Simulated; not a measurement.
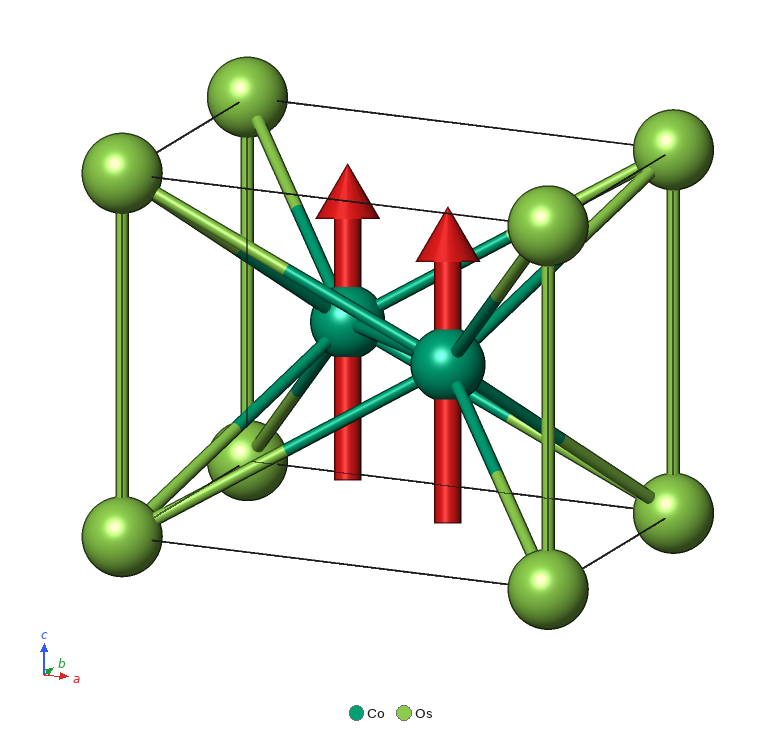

An orthographic ball-and-stick view of the structure, slightly off an axis. Atoms at the boundary of the simulation cell (the box) are drawn once for each face, edge or corner they touch. Arrows are the site magnetic moments above 0.25 μB; longer means larger, and red and blue are up and down (without spin-orbit coupling the axis itself is arbitrary).

This is the state reached for Co$_{2}$Os. Method used: DFT PBE, scalar-relativistic, plane waves, PAW. It ran with a basis cut at 420 eV, a 12×12×18 k-point grid, Gaussian smearing of 0.1 eV, collinear spins.

**What do the arrows say about the order?**

Parallel main moments (within this cell). Site moments: 2 Co +0.6 μB. The net spin moment of the whole cell is 1.0 μB.

The structure comes from a textbook structure type filled with these elements (whether it is the usual form wasn't checked). What is shown is the relaxed result from DFT PBE, scalar-relativistic, plane waves, PAW.

Timing: the PBE cell relaxation behind this (3 atoms in its input) took 2.6 min of wall time on one thread of Arm Neoverse V2, with a peak memory of 0.58 GiB. The host was shared, so the time is rough. The program was a development build.
